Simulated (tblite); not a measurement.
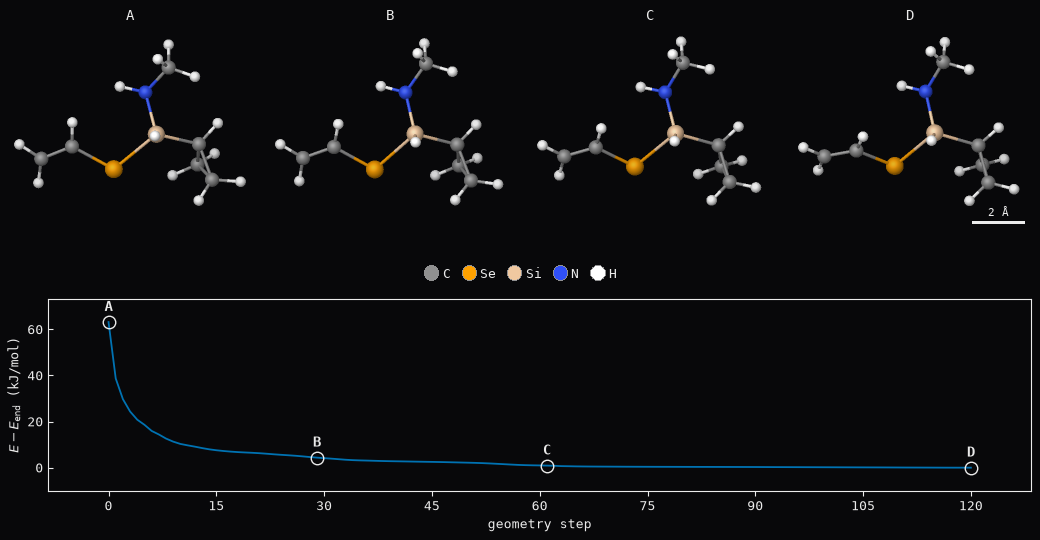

Frames of a relaxation of C6H13NSeSi, marked on the history of the run. The picture is a ball-and-stick view, seen at a tilt.

Computed with GFN2-xTB geometry optimisation, gas phase (tblite 0.8.0). 

Q: Describe the path.

A: Over 120 geometry steps the energy falls by 63.2 kJ/mol. An H atom moves most after the best rigid fit: 0.88 Å. Largest moves by element: H 0.88 Å, Se 0.44 Å, C 0.30 Å, Si 0.17 Å, N 0.05 Å. Near-neighbour distances that change, for instance: N–Si 1.806 → 1.714 Å, H–Si 1.438 → 1.479 Å, C–H 1.120 → 1.080 Å, H–N 1.036 → 1.010 Å. Among the angles between lasting bonds that change: Si–N–C 109.0° → 124.3°, C–Se–Si 105.6° → 96.7°, H–C–H 120.4° → 113.7°. Cost: 2.1 s on 1 thread of Arm Neoverse N1, on a shared host. From step 0 to 29: H atoms move most (0.25 Å), energy −58.8 kJ/mol. From step 29 to 61: an H atom moves most (0.33 Å), energy −3.45 kJ/mol. From step 61 to 120: an H atom moves most (0.40 Å), energy −0.90 kJ/mol.

| step | E − E(0), kJ/mol |
| --- | --- |
| 0 | 0.00 |
| 1 | -24.46 |
| 2 | -33.44 |
| 3 | -38.80 |
| 4 | -42.36 |
| 5 | -44.57 |
| 6 | -47.22 |
| 7 | -48.76 |
| 8 | -50.54 |
| 9 | -51.87 |
| 10 | -52.87 |
| 16 | -55.93 |
| 22 | -57.12 |
| 27 | -58.26 |
| 33 | -59.73 |
| 39 | -60.34 |
| 45 | -60.66 |
| 51 | -61.08 |
| 56 | -61.81 |
| 62 | -62.35 |
| 68 | -62.69 |
| 74 | -62.77 |
| 79 | -62.80 |
| 85 | -62.84 |
| 91 | -62.89 |
| 97 | -62.96 |
| 103 | -63.02 |
| 108 | -63.06 |
| 114 | -63.13 |
| 120 | -63.17 |
